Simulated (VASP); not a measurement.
# Run report: Sb2TeO2, geometry relaxation (part 1 of 6)

- system: Sb2TeO2 (P1, 10 atoms in the cell)
- method: Kohn-Sham DFT of a periodic cell, PBE, VASP PAW PBE potentials, recommended (VASP 6.6.1)

The structure was built on a prototype by a generator; it need not be a known phase. The run did not end well.

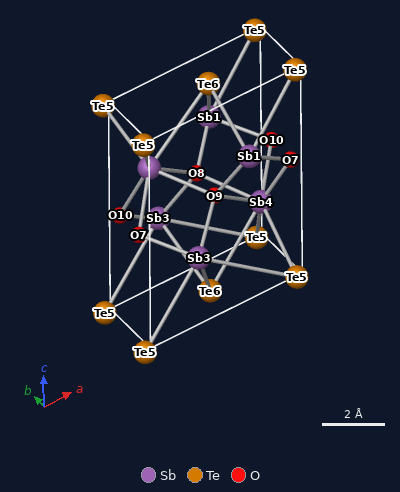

*The input geometry (ball-and-stick view of the cell of the calculation, set on other vectors, seen slightly off an axis; atoms are numbered from 1 in the order of the input). An atom can appear more than once, as a periodic image.*

INCAR:
```
SYSTEM = Sb2TeO2
  ALGO = Fast
  EDIFF = 1E-5
  EDIFFG = -0.03
  ENCUT = 520
  GGA = PE
  IBRION = 2
  ISIF = 3
  ISMEAR = 0
  ISYM = 0
  KPAR = 4
  LASPH = .True.
  LCHARG = .False.
  LREAL = Auto
  LWAVE = .False.
  NELM = 80
  NSW = 110
  PREC = Normal
  SIGMA = 0.15
```

KPOINTS:
```
k-points
0
Gamma
  6 6 6
  0 0 0
```

POSCAR:
```
Sb2TeO2
1.0
   -2.0033146200      1.9685749300      6.3017574700
    1.8391387400     -2.0123961300      6.2643940100
    4.0197681200      4.0379311300    -12.6307230400
Sb Te O
4 2 4
Direct
    0.6610788800      0.6556890700      0.0010954000
    0.6367109300      0.6434217400      0.5027747000
    0.2899180800      0.3341165700      0.9750123300
    0.3017072100      0.2875355900      0.4502796900
    0.9360142600      0.0196971900      0.9775475000
    0.0183411200      0.9769798900      0.4938923500
    0.2470914900      0.7558561000      0.2516212500
    0.3035777100      0.7601714600      0.7845765100
    0.7148443000      0.2213911200      0.2260753200
    0.7724554600      0.2680993800      0.7664738100
```

Command:
```bash
cat potpaw_PBE.64/Sb/POTCAR potpaw_PBE.64/Te/POTCAR potpaw_PBE.64/O/POTCAR > POTCAR
mpirun -np 4 vasp_std > vasp.out
```

OSZICAR:
```
N       E                     dE             d eps       ncg     rms          rms(c)
DAV:   1     0.424892648193E+03    0.42489E+03   -0.23097E+04  7616   0.141E+03
DAV:   2    -0.166951330054E+01   -0.42656E+03   -0.41690E+03  9410   0.272E+02
DAV:   3    -0.553602517296E+02   -0.53691E+02   -0.53029E+02  9266   0.110E+02
DAV:   4    -0.571089278299E+02   -0.17487E+01   -0.17411E+01  9672   0.207E+01
DAV:   5    -0.571549111978E+02   -0.45983E-01   -0.45943E-01  9924   0.333E+00    0.178E+01
RMM:   6    -0.497419513189E+02    0.74130E+01   -0.44164E+01  7659   0.280E+01    0.870E+00
RMM:   7    -0.496020662156E+02    0.13989E+00   -0.46947E+00  7763   0.869E+00    0.444E+00
RMM:   8    -0.496168921747E+02   -0.14826E-01   -0.12839E+00  8083   0.447E+00    0.109E+00
RMM:   9    -0.496433925034E+02   -0.26500E-01   -0.39381E-01  9390   0.190E+00    0.959E-01
RMM:  10    -0.496422510756E+02    0.11414E-02   -0.27981E-02  8090   0.705E-01    0.480E-01
RMM:  11    -0.496428527594E+02   -0.60168E-03   -0.11365E-02  7898   0.529E-01    0.169E-01
RMM:  12    -0.496428425831E+02    0.10176E-04   -0.25629E-03  8696   0.214E-01    0.687E-02
RMM:  13    -0.496428697533E+02   -0.27170E-04   -0.73975E-04  8777   0.114E-01    0.258E-02
RMM:  14    -0.496428749536E+02   -0.52003E-05   -0.11053E-04  7589   0.461E-02    0.752E-03
RMM:  15    -0.496428778289E+02   -0.28753E-05   -0.24032E-05  4916   0.218E-02
   1 F= -.49642878E+02 E0= -.49637417E+02  d E =-.496429E+02
       N       E                     dE             d eps       ncg     rms          rms(c)
DAV:   1    -0.501070091198E+02   -0.46413E+00   -0.11348E+02  7616   0.655E+01    0.442E+00
RMM:   2    -0.501472172659E+02   -0.40208E-01   -0.40916E+00  7618   0.113E+01    0.183E+00
RMM:   3    -0.501225133942E+02    0.24704E-01   -0.54034E-01  8071   0.409E+00    0.848E-01
RMM:   4    -0.501132455319E+02    0.92679E-02   -0.13219E-01  8448   0.174E+00    0.387E-01
RMM:   5    -0.501137498324E+02   -0.50430E-03   -0.33130E-02  9312   0.776E-01    0.229E-01
RMM:   6    -0.501136376006E+02    0.11223E-03   -0.47087E-03  8050   0.362E-01    0.108E-01
RMM:   7    -0.501137286429E+02   -0.91042E-04   -0.15294E-03  8871   0.172E-01    0.516E-02
RMM:   8    -0.501137029959E+02    0.25647E-04   -0.53473E-04  8215   0.106E-01    0.190E-02
RMM:   9    -0.501137130943E+02   -0.10098E-04   -0.12216E-04  7928   0.441E-02    0.117E-02
RMM:  10    -0.501137124230E+02    0.67137E-06   -0.23856E-05  4671   0.237E-02
   2 F= -.50113712E+02 E0= -.50109497E+02  d E =-.470835E+00
       N       E                     dE             d eps       ncg     rms          rms(c)
DAV:   1    -0.501164845974E+02   -0.27715E-02   -0.66010E-01  9760   0.503E+00    0.373E-01
RMM:   2    -0.501162646710E+02    0.21993E-03   -0.25465E-02  7635   0.877E-01    0.125E-01
RMM:   3    -0.501161298756E+02    0.13480E-03   -0.28474E-03  8057   0.295E-01    0.688E-02
RMM:   4    -0.501160291186E+02    0.10076E-03   -0.68805E-04  7751   0.134E-01    0.323E-02
RMM:   5    -0.501160376677E+02   -0.85491E-05   -0.32062E-04  8922   0.716E-02    0.255E-02
RMM:   6    -0.501160325153E+02    0.51524E-05   -0.42694E-05  5789   0.319E-02
   3 F= -.50116033E+02 E0= -.50111887E+02  d E =-.473155E+00
       N       E                     dE             d eps       ncg     rms          rms(c)
DAV:   1    -0.507783215772E+02   -0.66228E+00   -0.10430E+02  7616   0.638E+01    0.676E+00
RMM:   2    -0.504220155045E+02    0.35631E+00   -0.61400E+00  7635   0.128E+01    0.165E+00
RMM:   3    -0.504035633698E+02    0.18452E-01   -0.63036E-01  7999   0.440E+00    0.104E+00
RMM:   4    -0.503785201137E+02    0.25043E-01   -0.17567E-01  7682   0.217E+00    0.618E-01
RMM:   5    -0.503763462333E+02    0.21739E-02   -0.77595E-02  8097   0.125E+00    0.406E-01
RMM:   6    -0.503762671894E+02    0.79044E-04   -0.16367E-02  8831   0.514E-01    0.273E-01
RMM:   7    -0.503755031062E+02    0.76408E-03   -0.98127E-03  7871   0.440E-01    0.911E-02
RMM:   8    -0.503754014744E+02    0.10163E-03   -0.11402E-03  8132   0.153E-01    0.565E-02
RMM:   9    -0.503753380059E+02    0.63468E-04   -0.45116E-04  7920   0.981E-02    0.164E-02
RMM:  10    -0.503753443077E+02   -0.63018E-05   -0.84926E-05  6648   0.361E-02
   4 F= -.50375344E+02 E0= -.50371283E+02  d E =-.259312E+00
       N       E                     dE             d eps       ncg     rms          rms(c)
DAV:   1    -0.503771551655E+02   -0.18172E-02   -0.24309E-01  9760   0.306E+00    0.301E-01
RMM:   2    -0.503762708905E+02    0.88427E-03   -0.11283E-02  7694   0.562E-01    0.739E-02
RMM:   3    -0.503762348076E+02    0.36083E-04   -0.12675E-03  8075   0.194E-01    0.424E-02
RMM:   4    -0.503761865501E+02    0.48258E-04   -0.27130E-04  7654   0.844E-02    0.241E-02
RMM:   5    -0.503761863749E+02    0.17518E-06   -0.14956E-04  7704   0.538E-02    0.189E-02
RMM:   6    -0.503761835868E+02    0.27881E-05   -0.21808E-05  4776   0.213E-02
   5 F= -.50376184E+02 E0= -.50372123E+02  d E =-.260151E+00
       N       E                     dE             d eps       ncg     rms          rms(c)
DAV:   1    -0.504133232568E+02   -0.37137E-01   -0.12379E+01  7620   0.214E+01    0.936E-01
RMM:   2    -0.504488503181E+02   -0.35527E-01   -0.44223E-01  7625   0.372E+00    0.352E-01
RMM:   3    -0.504511708992E+02   -0.23206E-02   -0.51408E-02  8332   0.124E+00    0.259E-01
RMM:   4    -0.504506405719E+02    0.53033E-03   -0.10206E-02  8051   0.556E-01    0.102E-01
RMM:   5    -0.504507606950E+02   -0.12012E-03   -0.33867E-03  9104   0.246E-01    0.734E-02
RMM:   6    -0.504507231625E+02    0.37533E-04   -0.49406E-04  7950   0.119E-01    0.290E-02
RMM:   7    -0.504507360440E+02   -0.12881E-04   -0.19558E-04  8360   0.629E-02    0.109E-02
RMM:   8    -0.504507361955E+02   -0.15157E-06   -0.32843E-05  5203   0.284E-02
   6 F= -.50450736E+02 E0= -.50446745E+02  d E =-.745526E-01
       N       E                     dE             d eps       ncg     rms          rms(c)
DAV:   1    -0.504376010107E+02    0.13135E-01   -0.13992E+01  7616   0.227E+01    0.975E-01
RMM:   2    -0.504771569530E+02   -0.39556E-01   -0.49487E-01  7625   0.394E+00    0.372E-01
RMM:   3    -0.504796958325E+02   -0.25389E-02   -0.57254E-02  8330   0.131E+00    0.277E-01
RMM:   4    -0.504790748721E+02    0.62096E-03   -0.11728E-02  8038   0.595E-01    0.107E-01
RMM:   5    -0.504792111786E+02   -0.13631E-03   -0.39488E-03  9060   0.264E-01    0.807E-02
RMM:   6    -0.504791596514E+02    0.51527E-04   -0.59533E-04  7971   0.129E-01    0.318E-02
RMM:   7    -0.504791738097E+02   -0.14158E-04   -0.23745E-04  8402   0.686E-02    0.127E-02
RMM:   8    -0.504791747152E+02   -0.90556E-06   -0.39037E-05  5492   0.306E-02
   7 F= -.50479175E+02 E0= -.50475128E+02  d E =-.102991E+00
       N       E                     dE             d eps       ncg     rms          rms(c)
DAV:   1    -0.504988379126E+02   -0.19664E-01   -0.28821E+00  7804   0.103E+01    0.812E-01
RMM:   2    -0.504976796325E+02    0.11583E-02   -0.10994E-01  7618   0.183E+00    0.248E-01
RMM:   3    -0.504975471386E+02    0.13249E-03   -0.14310E-02  8137   0.649E-01    0.140E-01
RMM:   4    -0.504972044266E+02    0.34271E-03   -0.30345E-03  8060   0.273E-01    0.711E-02
RMM:   5    -0.504972255538E+02   -0.21127E-04   -0.11593E-03  8750   0.146E-01    0.493E-02
RMM:   6    -0.504972151790E+02    0.10375E-04   -0.17344E-04  8260   0.632E-02    0.232E-02
RMM:   7    -0.504972203260E+02   -0.51470E-05   -0.92027E-05  7215   0.416E-02
   8 F= -.50497220E+02 E0= -.50493182E+02  d E =-.180456E-01
       N       E                     dE             d eps       ncg     rms          rms(c)
DAV:   1    -0.505004845428E+02   -0.32694E-02   -0.10495E+00  7984   0.618E+00    0.491E-01
RMM:   2    -0.505000233153E+02    0.46123E-03   -0.40649E-02  7618   0.111E+00    0.147E-01
RMM:   3    -0.504999798672E+02    0.43448E-04   -0.52336E-03  8158   0.391E-01    0.849E-02
RMM:   4    -0.504998499056E+02    0.12996E-03   -0.11212E-03  8044   0.166E-01    0.435E-02
RMM:   5    -0.504998561728E+02   -0.62672E-05   -0.44629E-04  8647   0.909E-02    0.304E-02
RMM:   6    -0.504998514846E+02    0.46882E-05   -0.66873E-05  6765   0.390E-02
   9 F= -.50499851E+02 E0= -.50495829E+02  d E =-.206768E-01
       N       E                     dE             d eps       ncg     rms          rms(c)
DAV:   1    -0.505133836633E+02   -0.13527E-01   -0.11567E+00  7664   0.648E+00    0.637E-01
RMM:   2    -0.505102179760E+02    0.31657E-02   -0.51579E-02  7618   0.121E+00    0.162E-01
RMM:   3    -0.505101581600E+02    0.59816E-04   -0.65696E-03  8161   0.427E-01    0.949E-02
RMM:   4    -0.505099637516E+02    0.19441E-03   -0.14304E-03  7919   0.185E-01    0.553E-02
RMM:   5    -0.505099751282E+02   -0.11377E-04   -0.72192E-04  8127   0.120E-01    0.418E-02
RMM:   6    -0.505099591407E+02    0.15987E-04   -0.12537E-04  7663   0.489E-02    0.231E-02
RMM:   7    -0.505099578532E+02    0.12876E-05   -0.90653E-05  6897   0.407E-02
  10 F= -.50509958E+02 E0= -.50505944E+02  d E =-.101064E-01
       N       E                     dE             d eps       ncg     rms          rms(c)
DAV:   1    -0.505207474494E+02   -0.10788E-01   -0.22421E+00  7620   0.904E+00    0.903E-01
RMM:   2    -0.505142958982E+02    0.64516E-02   -0.10174E-01  7618   0.170E+00    0.225E-01
RMM:   3    -0.505142140181E+02    0.81880E-04   -0.12975E-02  8164   0.602E-01    0.133E-01
RMM:   4    -0.505138354232E+02    0.37859E-03   -0.28053E-03  7918   0.259E-01    0.783E-02
RMM:   5    -0.505138527631E+02   -0.17340E-04   -0.14030E-03  8091   0.168E-01    0.585E-02
RMM:   6    -0.505138229766E+02    0.29786E-04   -0.24805E-04  8360   0.684E-02    0.325E-02
RMM:   7    -0.505138193565E+02    0.36201E-05   -0.17564E-04  7830   0.569E-02    0.144E-02
RMM:   8    -0.505138154637E+02    0.38928E-05   -0.23153E-05  4847   0.226E-02
  11 F= -.50513815E+02 E0= -.50509821E+02  d E =-.139640E-01
       N       E                     dE             d eps       ncg     rms          rms(c)
DAV:   1    -0.505142948636E+02   -0.47551E-03   -0.76535E-02  8792   0.167E+00    0.167E-01
RMM:   2    -0.505140499343E+02    0.24493E-03   -0.33589E-03  7630   0.309E-01    0.419E-02
RMM:   3    -0.505140450825E+02    0.48517E-05   -0.42442E-04  8126   0.110E-01    0.241E-02
RMM:   4    -0.505140311809E+02    0.13902E-04   -0.87944E-05  7698   0.469E-02    0.144E-02
RMM:   5    -0.505140297972E+02    0.13837E-05   -0.40979E-05  5927   0.297E-02
  12 F= -.50514030E+02 E0= -.50510031E+02  d E =-.141783E-01
       N       E                     dE             d eps       ncg     rms          rms(c)
DAV:   1    -0.505176494682E+02   -0.36183E-02   -0.22182E-01  7692   0.282E+00    0.172E-01
RMM:   2    -0.505180952808E+02   -0.44581E-03   -0.84023E-03  7616   0.511E-01    0.727E-02
RMM:   3    -0.505180844648E+02    0.10816E-04   -0.11229E-03  8462   0.172E-01    0.386E-02
RMM:   4    -0.505180661002E+02    0.18365E-04   -0.23382E-04  8415   0.751E-02    0.116E-02
RMM:   5    -0.505180695581E+02   -0.34579E-05   -0.60762E-05  6344   0.341E-02
  13 F= -.50518070E+02 E0= -.50514116E+02  d E =-.403976E-02
       N       E                     dE             d eps       ncg     rms          rms(c)
DAV:   1    -0.505223627839E+02   -0.42967E-02   -0.19987E+00  7616   0.847E+00    0.514E-01
RMM:   2    -0.505265013938E+02   -0.41386E-02   -0.75827E-02  7617   0.153E+00    0.217E-01
RMM:   3    -0.505264299773E+02    0.71417E-04   -0.10344E-02  8489   0.519E-01    0.117E-01
RMM:   4    -0.505262665668E+02    0.16341E-03   -0.21094E-03  8451   0.226E-01    0.357E-02
RMM:   5    -0.505263010894E+02   -0.34523E-04   -0.59503E-04  9304   0.102E-01    0.226E-02
RMM:   6    -0.505263007233E+02    0.36617E-06   -0.80650E-05  7419   0.452E-02
  14 F= -.50526301E+02 E0= -.50522495E+02  d E =-.122709E-01
       N       E                     dE             d eps       ncg     rms          rms(c)
DAV:   1    -0.505062885590E+02    0.20013E-01   -0.79986E+00  7616   0.170E+01    0.106E+00
RMM:   2    -0.505227919169E+02   -0.16503E-01   -0.30688E-01  7617   0.308E+00    0.438E-01
RMM:   3    -0.505225080577E+02    0.28386E-03   -0.41710E-02  8478   0.104E+00    0.238E-01
RMM:   4    -0.505218342910E+02    0.67377E-03   -0.85880E-03  8408   0.458E-01    0.738E-02
RMM:   5    -0.505219691617E+02   -0.13487E-03   -0.24765E-03  9301   0.208E-01    0.467E-02
RMM:   6    -0.505219668456E+02    0.23160E-05   -0.32939E-04  8288   0.914E-02    0.272E-02
RMM:   7    -0.505219752378E+02   -0.83921E-05   -0.12875E-04  8102   0.495E-02    0.892E-03
RMM:   8    -0.505219740352E+02    0.12025E-05   -0.24183E-05  4749   0.243E-02
  15 F= -.50521974E+02 E0= -.50518445E+02  d E =-.794424E-02
       N       E                     dE             d eps       ncg     rms          rms(c)
DAV:   1    -0.505212776472E+02    0.69759E-03   -0.35405E+00  7616   0.113E+01    0.676E-01
RMM:   2    -0.505286101010E+02   -0.73325E-02   -0.13357E-01  7617   0.204E+00    0.293E-01
RMM:   3    -0.505283992947E+02    0.21081E-03   -0.18186E-02  8440   0.691E-01    0.153E-01
RMM:   4    -0.505281433683E+02    0.25593E-03   -0.37663E-03  8532   0.298E-01    0.470E-02
RMM:   5    -0.505281965259E+02   -0.53158E-04   -0.96114E-04  9383   0.132E-01    0.277E-02
RMM:   6    -0.505281977216E+02   -0.11957E-05   -0.12778E-04  8056   0.581E-02    0.169E-02
RMM:   7    -0.505282010579E+02   -0.33363E-05   -0.45353E-05  5657   0.305E-02
  16 F= -.50528201E+02 E0= -.50524495E+02  d E =-.141713E-01
       N       E                     dE             d eps       ncg     rms          rms(c)
DAV:   1    -0.505315374386E+02   -0.33397E-02   -0.19043E-01  7816   0.261E+00    0.203E-01
RMM:   2    -0.505316228459E+02   -0.85407E-04   -0.78002E-03  7622   0.489E-01    0.547E-02
RMM:   3    -0.505316521708E+02   -0.29325E-04   -0.99257E-04  8239   0.171E-01    0.305E-02
RMM:   4    -0.505316399570E+02    0.12214E-04   -0.20658E-04  8320   0.690E-02    0.171E-02
RMM:   5    -0.505316402346E+02   -0.27766E-06   -0.71313E-05  6990   0.390E-02
  17 F= -.50531640E+02 E0= -.50527984E+02  d E =-.343918E-02
       N       E                     dE             d eps       ncg     rms          rms(c)
DAV:   1    -0.505393604389E+02   -0.77205E-02   -0.17173E+00  7616   0.781E+00    0.599E-01
RMM:   2    -0.505402871919E+02   -0.92675E-03   -0.69573E-02  7625   0.146E+00    0.164E-01
RMM:   3    -0.505405786821E+02   -0.29149E-03   -0.92766E-03  8313   0.515E-01    0.916E-02
RMM:   4    -0.505404792947E+02    0.99387E-04   -0.19369E-03  8411   0.209E-01    0.529E-02
RMM:   5    -0.505404811988E+02   -0.19040E-05   -0.63388E-04  8390   0.115E-01    0.330E-02
RMM:   6    -0.505404848985E+02   -0.36997E-05   -0.12565E-04  8287   0.478E-02    0.193E-02
RMM:   7    -0.505404825135E+02    0.23850E-05   -0.52057E-05  6318   0.328E-02
  18 F= -.50540483E+02 E0= -.50536949E+02  d E =-.122815E-01
       N       E                     dE             d eps       ncg     rms          rms(c)
DAV:   1    -0.505491854416E+02   -0.87005E-02   -0.68706E+00  7616   0.156E+01    0.120E+00
RMM:   2    -0.505521259465E+02   -0.29405E-02   -0.27620E-01  7624   0.291E+00    0.329E-01
RMM:   3    -0.505532393612E+02   -0.11134E-02   -0.37239E-02  8317   0.103E+00    0.181E-01
RMM:   4    -0.505528312777E+02    0.40808E-03   -0.78107E-03  8349   0.419E-01    0.107E-01
RMM:   5    -0.505528158002E+02    0.15477E-04   -0.24131E-03  8468   0.224E-01    0.626E-02
RMM:   6    -0.505528505105E+02   -0.34710E-04   -0.53459E-04  9160   0.942E-02    0.385E-02
RMM:   7    -0.505528364213E+02    0.14089E-04   -0.21056E-04  8060   0.649E-02    0.145E-02
RMM:   8    -0.505528345893E+02    0.18320E-05   -0.27191E-05  4830   0.268E-02
  19 F= -.50552835E+02 E0= -.50549572E+02  d E =-.246335E-01
       N       E                     dE             d eps       ncg     rms          rms(c)
DAV:   1    -0.505418327711E+02    0.11004E-01   -0.27466E+01  7616   0.311E+01    0.243E+00
RMM:   2    -0.505508697830E+02   -0.90370E-02   -0.10776E+00  7623   0.574E+00    0.676E-01
RMM:   3    -0.505549811715E+02   -0.41114E-02   -0.15287E-01  8327   0.208E+00    0.358E-01
RMM:   4    -0.505534278928E+02    0.15533E-02   -0.32627E-02  8304   0.852E-01    0.226E-01
RMM:   5    -0.505532121505E+02    0.21574E-03   -0.83112E-03  8638   0.416E-01    0.129E-01
RMM:   6    -0.505534086598E+02   -0.19651E-03   -0.26432E-03  9253   0.200E-01    0.737E-02
RMM:   7    -0.505533284613E+02    0.80199E-04   -0.78660E-04  7753   0.128E-01    0.288E-02
RMM:   8    -0.505533303025E+02   -0.18413E-05   -0.10591E-04  7733   0.514E-02    0.407E-03
RMM:   9    -0.505533332700E+02   -0.29674E-05   -0.29609E-05  5005   0.231E-02
  20 F= -.50553333E+02 E0= -.50551367E+02  d E =-.251322E-01
       N       E                     dE             d eps       ncg     rms          rms(c)
DAV:   1    -0.505570224528E+02   -0.36922E-02   -0.86974E+00  7616   0.176E+01    0.146E+00
RMM:   2    -0.505570906707E+02   -0.68218E-04   -0.38239E-01  7624   0.337E+00    0.363E-01
RMM:   3    -0.505585039790E+02   -0.14133E-02   -0.48207E-02  8302   0.117E+00    0.220E-01
RMM:   4    -0.505577646701E+02    0.73931E-03   -0.10650E-02  8098   0.497E-01    0.131E-01
RMM:   5    -0.505577622714E+02    0.23986E-05   -0.41457E-03  8240   0.294E-01    0.859E-02
RMM:   6    -0.505577682157E+02   -0.59442E-05   -0.83689E-04  8830   0.121E-01    0.529E-02
```

Timing: the PBE cell relaxation behind this (10 atoms in its input) was stopped at its time limit after 66 min of wall time on 4 MPI ranks of AMD EPYC 9R45 (Zen 5). The host was shared with other jobs, which can slow a run.
